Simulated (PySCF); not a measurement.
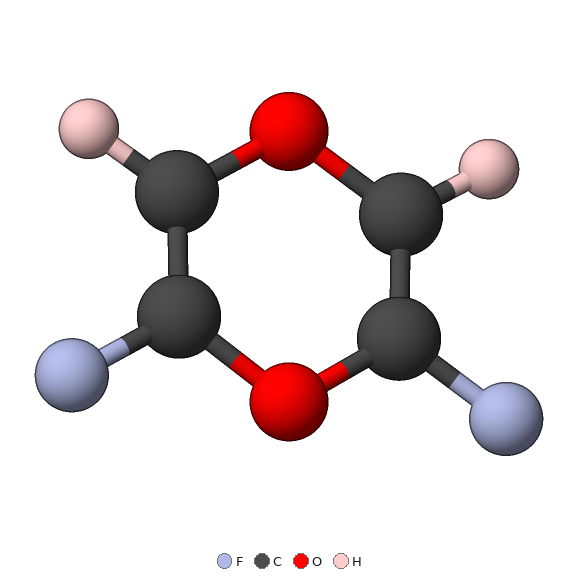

Source: calculation with PySCF.

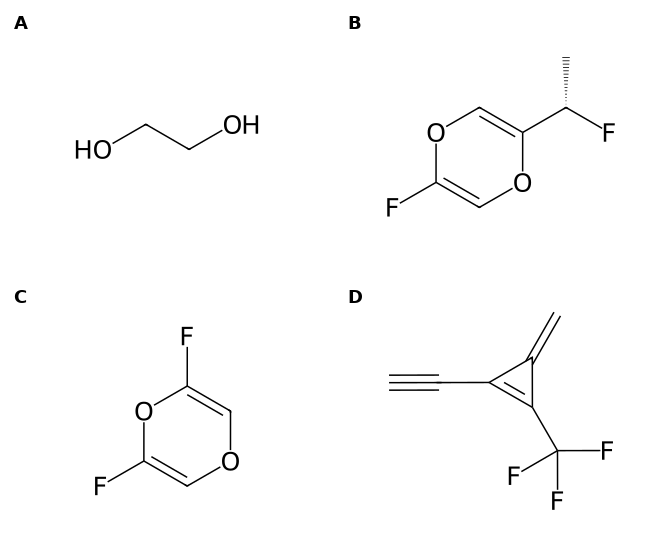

**Which structural formula matches the 3D model?**

C, `FC1=COC=C(F)O1`.

Cost: 4 timed runs behind this (inputs of 10 to 16 atoms) took 4.4 to 34 s of wall time each, on one thread (processor not recorded).
